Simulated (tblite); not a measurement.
# GFN2-xTB (GBe ε = 4.81, born kernel p16) run of NbH3SO3 (NbS(OH)3)

What is the vertical ionisation energy of NbH3SO3 (NbS(OH)3) at GFN2-xTB (GBe ε = 4.81, born kernel p16)? The job is set up through an ASE script.

The calculation is run with tblite 0.8.0.

6 further runs of the same task are left out: 1 for a known fault of the program, 5 set aside as unsound or not needed.

### 1 Starting point

NbH3SO3 has 8 atoms, charge 0, and is taken as a singlet. SMILES: `[OH][Nb]([OH])([OH])=[S]`. The shape comes from GFN2-xTB, which is rough for such elements, and wasn't checked as a minimum. This is one conformer, not always the lowest.

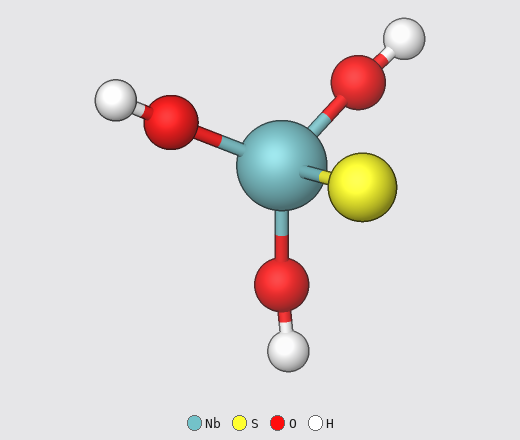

Viewed from a chosen angle; niobium teal, sulfur yellow, oxygen red, hydrogen white.

### 2 The energy at GFN2-xTB (GBe ε = 4.81, born kernel p16)

Contents of molecule.xyz:

```xyz
8

Nb    -0.011790    -0.003890    -0.025880
S      0.018080    -0.017890     2.210790
O      1.730470     0.314890    -0.371170
H      2.676880     0.483910    -0.367830
O     -1.140310     1.367450    -0.327660
H     -1.749520     2.109830    -0.368830
O     -0.602260    -1.674240    -0.352550
H     -0.921550    -2.580070    -0.396880
```

Contents of xtb_job.py:

```python
import json
import numpy as np
from ase.io import read
from tblite.ase import TBLite
from ase.units import kcal, mol as mol_
from ase.units import Debye

mol = read("molecule.xyz")
start = mol.get_positions()

mol.calc = TBLite(
    method="GFN2-xTB",
    charge=0,
    accuracy=0.01,
    guess="sad",
    solvation=("gbe", 4.81, "p16"),
)
print(f"Potential energy: {mol.get_potential_energy() / (kcal / mol_):.6f} kcal/mol")
print(f"Dipole: {np.linalg.norm(mol.get_dipole_moment()) / Debye:.4f} D")
for a, q in zip(mol, mol.get_charges()):
    print(f"{a.symbol}{a.index + 1} {q:+.4f}")
json.dump(dict(energy=mol.get_potential_energy(), forces=mol.get_forces().tolist(), dipole=mol.get_dipole_moment().tolist(), charges=mol.get_charges().tolist(),
               symbols=mol.get_chemical_symbols(), start=start.tolist(), final=mol.positions.tolist()), open("results.json", "w"))
```

Launch:

```sh
python xtb_job.py
```

The log of the run:

```text
------------------------------------------------------------
  cycle        total energy    energy error   density error
------------------------------------------------------------
      1     -16.73117307061  -1.6823830E+01   4.4294962E-01
      2      1.695624404706   1.8426797E+01   1.0627639E+00
      3     -18.55533832937  -2.0250963E+01   2.2186604E-01
      4     -18.88056864657  -3.2523032E-01   5.5126002E-02
      5     -18.89436555971  -1.3796913E-02   1.3471773E-01
      6     -18.90534574452  -1.0980185E-02   1.5237913E-01
      7     -18.89438501240   1.0960732E-02   2.4773897E-01
      8     -18.90149920284  -7.1141904E-03   1.5622041E-01
      9     -18.90581776996  -4.3185671E-03   5.9508222E-02
     10     -18.90680010128  -9.8233132E-04   3.8687474E-02
     11     -18.90718905199  -3.8895071E-04   6.1109684E-03
     12     -18.90719760379  -8.5518025E-06   4.0439181E-03
     13     -18.90719813164  -5.2784757E-07   8.4037203E-04
     14     -18.90719820020  -6.8559391E-08   5.1900145E-05
     15     -18.90719820886  -8.6553342E-09   7.1723170E-05
     16     -18.90719820899  -1.3508128E-10   3.4902674E-05
     17     -18.90719820906  -6.8066441E-11   1.1023764E-05
     18     -18.90719820910  -4.1048054E-11   1.1964085E-06
     19     -18.90719820910  -6.2172489E-13   5.0509184E-07
     20     -18.90719820910  -2.8421709E-14   1.4727946E-08
------------------------------------------------------------

 total:                                   0.007 sec
Potential energy: -11864.446001 kcal/mol
Dipole: 6.2998 D
Nb1 +0.4614
S2 -0.2359
O3 -0.4369
H4 +0.3624
O5 -0.4366
H6 +0.3615
O7 -0.4371
H8 +0.3612
```

Wall time 0.66 s (1 thread of Arm Neoverse V1, shared host).

### 3 The doublet cation

molecule.xyz is that of step 2.

Contents of script.py:

```python
# GFN2-xTB single point with ASE
import json
import numpy as np
from ase.io import read
from tblite.ase import TBLite
from ase.units import kcal, mol as mol_
from ase.units import Debye

molecule = read("molecule.xyz")
start = molecule.get_positions()

molecule.calc = TBLite(
    method="GFN2-xTB",
    charge=1,
    multiplicity=2,
    accuracy=0.01,
    guess="sad",
    solvation=("gbe", 4.81, "p16"),
)
print(f"E: {molecule.get_potential_energy() / (kcal / mol_):.6f} kcal/mol")
print(f"Dipole: {np.linalg.norm(molecule.get_dipole_moment()) / Debye:.4f} D")
for a, q in zip(molecule, molecule.get_charges()):
    print(f"{a.symbol}{a.index + 1} {q:+.4f}")
json.dump(dict(energy=molecule.get_potential_energy(), forces=molecule.get_forces().tolist(), dipole=molecule.get_dipole_moment().tolist(), charges=molecule.get_charges().tolist(),
               symbols=molecule.get_chemical_symbols(), start=start.tolist(), final=molecule.positions.tolist()), open("results.json", "w"))
```

Launch:

```sh
python script.py
```

The log of the run:

```text
------------------------------------------------------------
  cycle        total energy    energy error   density error
------------------------------------------------------------
      1     -17.40583644981  -1.7498494E+01   4.8133893E-01
      2     -5.401415151689   1.2004421E+01   8.4087504E-01
      3     -16.98374990206  -1.1582335E+01   3.8758117E-01
      4     -17.82801810409  -8.4426820E-01   2.7670050E-01
      5     -18.10837488287  -2.8035678E-01   2.2301647E-01
      6     -18.35769685235  -2.4932197E-01   8.8058193E-02
      7     -18.46203616837  -1.0433932E-01   3.9859133E-02
      8     -18.46986161759  -7.8254492E-03   2.1337344E-02
      9     -18.47141093775  -1.5493202E-03   1.2647789E-02
     10     -18.47208099150  -6.7005375E-04   9.0130290E-03
     11     -18.47213363139  -5.2639893E-05   3.7839562E-03
     12     -18.47218516152  -5.1530129E-05   1.9096404E-03
     13     -18.47221145664  -2.6295120E-05   4.0633824E-04
     14     -18.47221233823  -8.8158849E-07   3.0927263E-04
     15     -18.47221265052  -3.1229091E-07   1.2361921E-04
     16     -18.47221267387  -2.3343635E-08   5.2308333E-05
     17     -18.47221269291  -1.9046102E-08   3.0391937E-05
     18     -18.47221269619  -3.2793288E-09   6.2716197E-06
     19     -18.47221269640  -2.0530777E-10   2.9452847E-06
     20     -18.47221269640  -4.0962789E-12   1.0689372E-06
     21     -18.47221269640  -3.9968029E-12   2.7256506E-07
     22     -18.47221269641  -8.5975671E-13   1.0294813E-07
------------------------------------------------------------

 total:                                   0.007 sec
E: -11591.488471 kcal/mol
Dipole: 0.9201 D
Nb1 +0.4739
S2 +0.3324
O3 -0.3416
H4 +0.4067
O5 -0.3408
H6 +0.4056
O7 -0.3415
H8 +0.4053
```

Run time: 0.64 s. Hardware: 1 thread of Arm Neoverse V1, shared host.

### 4 Outcome

Level: GFN2-xTB (GBe ε = 4.81, born kernel p16).

| quantity | value |
| --- | --- |
| singlet NbH3SO3: total energy | -18.90720 Eh |
| singlet NbH3SO3: dipole moment | 6.30 D |
| singlet NbH3SO3: largest force on an atom | 0.178 eV/Å |
| doublet cation: total energy | -18.47221 Eh |
| doublet cation: largest force on an atom | 2.835 eV/Å |
| vertical ionisation energy (to the doublet cation) | 11.837 eV |

What this shows: The vertical ionisation energy comes to 11.84 eV (273 kcal/mol). The continuum is in equilibrium with both charges, so this lies below a true vertical value in solution, where the slow polarisation stays frozen. xTB total energies overstate such differences by several eV unless an empirical shift is taken off; none is applied here. Mulliken charges (singlet NbH3SO3) run from -0.44 on O7 to +0.46 on Nb1. Mulliken charges (doublet cation) run from -0.34 on O3 to +0.47 on Nb1.
